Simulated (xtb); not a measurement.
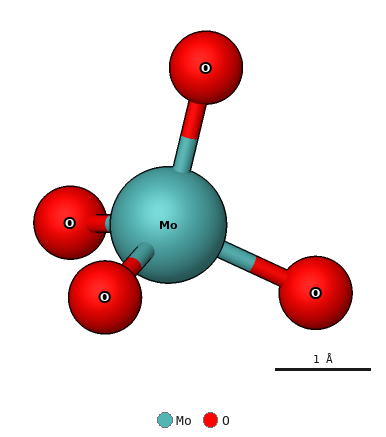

Figure 1. The structure as given in the input (ball-and-stick view, seen at a tilt). Sticks mark near contacts. Bond lengths as drawn: Mo–O 1.61 to 1.77 Å.

## Run report: MoO4 (charge −2), geometry relaxation (part 1 of 2)

MoO4, charge −2, computed with GFN1-xTB (xtb 6.7.1 later snapshot).

Input (coord)
```
$coord
     -0.162762111114     -0.075570147724     -0.108243512419  mo
      0.087267552435     -0.098889368102      3.232905659487  o
      2.986145222134     -0.061812941537     -1.185292917149  o
     -1.569474238285      2.656709266828     -1.220876460076  o
     -1.549084093401     -2.581535961590     -1.118358817815  o
$end
```

Launched with:
```bash
xtb coord --opt loose --gfn 1 --chrg -2 | tee coord.out
```

Log
```
* xtb version 6.7.1
   ID    Z sym.   atoms
    1   42 mo     1
    2    8 o      2-5

           -------------------------------------------------
          |                Calculation Setup                |
           -------------------------------------------------

          program call               : xtb coord --opt loose --gfn 1 --chrg -2
          coordinate file            : coord
          omp threads                :                     1

           -------------------------------------------------
          |                 G F N 1 - x T B                 |
           -------------------------------------------------

      * Hamiltonian:
        H0-scaling (s, p, d)           1.850000    2.250000    2.000000
        zeta-weighting                 0.000000
      * Dispersion:
        s8                             2.400000
        a1                             0.630000
        a2                             5.000000
        s9                             0.000000
      * Repulsion:
        kExp                           1.500000
        rExp                           1.000000
      * Coulomb:
        alpha                          2.000000
        third order                    atomic
        anisotropic                    false
      * Halogen bond correction:
        rad-scale                      1.300000
        damping                        0.440000

          ...................................................
          :                      SETUP                      :
          :.................................................:
          :  # basis functions                  26          :
          :  # atomic orbitals                  25          :
          :  # shells                           11          :
          :  # electrons                        32          :
          :  # halogen bonds                     0          :
          :  max. iterations                   250          :
          :  Hamiltonian                  GFN1-xTB          :
          :  restarted?                      false          :
          :  GBSA solvation                  false          :
          :  PC potential                    false          :
          :  electronic temp.          300.0000000     K    :
          :  accuracy                    1.0000000          :
          :  -> integral cutoff          0.2500000E+02      :
          :  -> integral neglect         0.1000000E-07      :
          :  -> SCF convergence          0.1000000E-05 Eh   :
          :  -> wf. convergence          0.2000000E-04 e    :
          :  Broyden damping             0.4000000          :
          :  net charge                         -2          :
          :  unpaired electrons                  0          :
          ...................................................

 iter      E             dE          RMSdq      gap      omega  full diag
   1    -21.4143211 -0.214143E+02  0.957E+00    6.09       0.0  T
   2    -21.4257411 -0.114201E-01  0.573E+00    5.89       1.0  T
   3    -21.4057327  0.200085E-01  0.174E+00    6.07       1.0  T
   4    -21.4302853 -0.245526E-01  0.979E-02    6.05       1.0  T
   5    -21.4302725  0.127823E-04  0.723E-02    6.04       1.0  T
   6    -21.4302963 -0.238231E-04  0.154E-02    6.05       2.9  T
   7    -21.4302965 -0.178627E-06  0.100E-02    6.05       4.5  T
   8    -21.4302966 -0.101119E-06  0.280E-04    6.05     159.4  T
   9    -21.4302966 -0.177394E-09  0.883E-05    6.05     506.5  T
  10    -21.4302966 -0.259845E-10  0.340E-05    6.05    1316.1  T

   *** convergence criteria satisfied after 10 iterations ***

         #    Occupation            Energy/Eh            Energy/eV
      -------------------------------------------------------------
         1        2.0000           -0.2915818              -7.9343
       ...           ...                  ...                  ...
        10        2.0000           -0.0591501              -1.6096
        11        2.0000           -0.0342980              -0.9333
        12        2.0000           -0.0287294              -0.7818
        13        2.0000           -0.0261604              -0.7119
        14        2.0000           -0.0169467              -0.4611
        15        2.0000           -0.0138682              -0.3774
        16        2.0000           -0.0098710              -0.2686 (HOMO)
        17                          0.2123065               5.7772 (LUMO)
        18                          0.2170576               5.9064
        19                          0.2801794               7.6241
        20                          0.2874463               7.8218
        21                          0.2923198               7.9544
       ...                                ...                  ...
        25                          0.7926746              21.5698
      -------------------------------------------------------------
                  HL-Gap            0.2221775 Eh            6.0458 eV
             Fermi-level            0.1012177 Eh            2.7543 eV

 SCC (total)                   0 d,  0 h,  0 min,  0.005 sec
 SCC setup                      ...        0 min,  0.000 sec (  1.616%)
 Dispersion                     ...        0 min,  0.000 sec (  0.601%)
 classical contributions        ...        0 min,  0.000 sec (  0.120%)
 integral evaluation            ...        0 min,  0.001 sec ( 22.616%)
 iterations                     ...        0 min,  0.002 sec ( 38.376%)
 molecular gradient             ...        0 min,  0.002 sec ( 33.837%)
 printout                       ...        0 min,  0.000 sec (  2.581%)

         :::::::::::::::::::::::::::::::::::::::::::::::::::::
         ::                     SUMMARY                     ::
         :::::::::::::::::::::::::::::::::::::::::::::::::::::
         :: total energy             -21.333573235583 Eh    ::
         :: gradient norm              0.177174281111 Eh/a0 ::
         :: HOMO-LUMO gap              6.045758710368 eV    ::
         ::.................................................::
         :: SCC energy               -21.430296573271 Eh    ::
         :: -> electrostatic           0.850614865712 Eh    ::
         :: repulsion energy           0.098266515669 Eh    ::
         :: dispersion energy         -0.001543177981 Eh    ::
         :: halogen bond corr.         0.000000000000 Eh    ::
         :: add. restraining           0.000000000000 Eh    ::
         :: total charge              -2.000000000000 e     ::
         :::::::::::::::::::::::::::::::::::::::::::::::::::::

      -----------------------------------------------------------
     |                   =====================                   |
     |                        A N C O P T                        |
     |                   =====================                   |
     |               Approximate Normal Coordinate               |
     |                Rational Function Optimizer                |
      -----------------------------------------------------------

          ...................................................
          :                      SETUP                      :
          :.................................................:
          :   optimization level             loose          :
          :   max. optcycles                   200          :
          :   ANC micro-cycles                  20          :
          :   degrees of freedom                 9          :
          :.................................................:
          :   RF solver                   davidson          :
          :   write xtbopt.log                true          :
          :   linear?                        false          :
          :   energy convergence         0.5000000E-04 Eh   :
          :   grad. convergence          0.4000000E-02 Eh/α :
          :   maximum RF displ.          1.0000000          :
          :   Hlow (freq-cutoff)         0.1000000E-01      :
          :   Hmax (freq-cutoff)         5.0000000          :
          :   S6 in model hess.         20.0000000          :
          ...................................................

generating ANC from exact Hessian ...
Using Lindh-Hessian (1995)
 Shifting diagonal of input Hessian by    0.0000000000000000
 Lowest  eigenvalues of input Hessian
    0.000000    0.000000    0.000000    0.000000    0.000000    0.000000
    0.051170    0.057544    0.092506    0.102530    0.119231    0.522267
    1.084959    1.240930    1.748782
 Highest eigenvalues
    0.102530    0.119231    0.522267    1.084959    1.240930    1.748782

........................................................................
.............................. CYCLE    1 ..............................
........................................................................

 iter      E             dE          RMSdq      gap      omega  full diag
   1    -21.4302966 -0.214303E+02  0.772E-07    6.05       0.0  T
   2    -21.4302966 -0.213163E-13  0.152E-07    6.05  100000.0  T
   3    -21.4302966  0.106581E-13  0.897E-08    6.05  100000.0  T
     SCC iter.                  ...        0 min,  0.001 sec
     gradient                   ...        0 min,  0.002 sec
 * total energy  :   -21.3335732 Eh     change       -0.2579270E-11 Eh
   gradient norm :     0.1771739 Eh/α   predicted     0.0000000E+00 (-100.00%)
   displ. norm   :     0.1830211 α      lambda       -0.2005148E-01
   maximum displ.:     0.1092654 α      in ANC's #1, #9, #4, ...

........................................................................
.............................. CYCLE    2 ..............................
........................................................................

 iter      E             dE          RMSdq      gap      omega  full diag
   1    -21.4273434 -0.214273E+02  0.244E-01    6.18       0.0  T
   2    -21.4277459 -0.402540E-03  0.131E-01    6.25       1.0  T
   3    -21.4279294 -0.183429E-03  0.131E-02    6.23       3.4  T
   4    -21.4279294 -0.783858E-07  0.867E-03    6.23       5.2  T
   5    -21.4279295 -0.133840E-07  0.960E-04    6.23      46.6  T
   6    -21.4279295 -0.455791E-08  0.344E-04    6.23     129.9  T
   7    -21.4279295 -0.198956E-09  0.564E-05    6.23     793.4  T
   8    -21.4279295 -0.193268E-11  0.548E-06    6.23    8155.7  T
     SCC iter.                  ...        0 min,  0.001 sec
     gradient                   ...        0 min,  0.002 sec
 * total energy  :   -21.3458519 Eh     change       -0.1227863E-01 Eh
   gradient norm :     0.0521700 Eh/α   predicted    -0.1036157E-01 ( -15.61%)
   displ. norm   :     0.0611625 α      lambda       -0.2510561E-02
   maximum displ.:     0.0414588 α      in ANC's #9, #1, #4, ...

........................................................................
.............................. CYCLE    3 ..............................
........................................................................

 iter      E             dE          RMSdq      gap      omega  full diag
   1    -21.4294577 -0.214295E+02  0.116E-01    6.31       0.0  T
   2    -21.4295553 -0.975694E-04  0.635E-02    6.34       1.0  T
   3    -21.4295986 -0.432923E-04  0.445E-03    6.33      10.1  T
   4    -21.4295986 -0.581153E-08  0.262E-03    6.33      17.1  T
   5    -21.4295986 -0.238323E-09  0.896E-05    6.33     499.0  T
   6    -21.4295986 -0.540261E-10  0.331E-05    6.33    1349.7  T
     SCC iter.                  ...        0 min,  0.001 sec
     gradient                   ...        0 min,  0.002 sec
 * total energy  :   -21.3473130 Eh     change       -0.1461128E-02 Eh
   gradient norm :     0.0114118 Eh/α   predicted    -0.1259975E-02 ( -13.77%)
   displ. norm   :     0.0239741 α      lambda       -0.1628003E-03
   maximum displ.:     0.0193334 α      in ANC's #1, #9, #5, ...

........................................................................
.............................. CYCLE    4 ..............................
........................................................................

 iter      E             dE          RMSdq      gap      omega  full diag
   1    -21.4288682 -0.214289E+02  0.252E-02    6.33       0.0  T
   2    -21.4288723 -0.406409E-05  0.133E-02    6.33       3.4  T
   3    -21.4288741 -0.179711E-05  0.217E-03    6.33      20.6  T
   4    -21.4288741 -0.174144E-08  0.132E-03    6.33      33.9  T
   5    -21.4288741 -0.105018E-10  0.280E-05    6.33    1598.4  T
   6    -21.4288741 -0.390799E-12  0.855E-06    6.33    5232.0  T
     SCC iter.                  ...        0 min,  0.001 sec
     gradient                   ...        0 min,  0.002 sec
 * total energy  :   -21.3474017 Eh     change       -0.8869606E-04 Eh
   gradient norm :     0.0024728 Eh/α   predicted    -0.8144728E-04 (  -8.17%)
   displ. norm   :     0.0065603 α      lambda       -0.1048580E-04
   maximum displ.:     0.0033983 α      in ANC's #1, #4, #6, ...

........................................................................
.............................. CYCLE    5 ..............................
........................................................................
```

Time and hardware: the xtb run behind this (5 atoms in its input) took 0.05 s of wall time on one thread of Arm Neoverse N1. The host was shared with other jobs, which can slow a run.
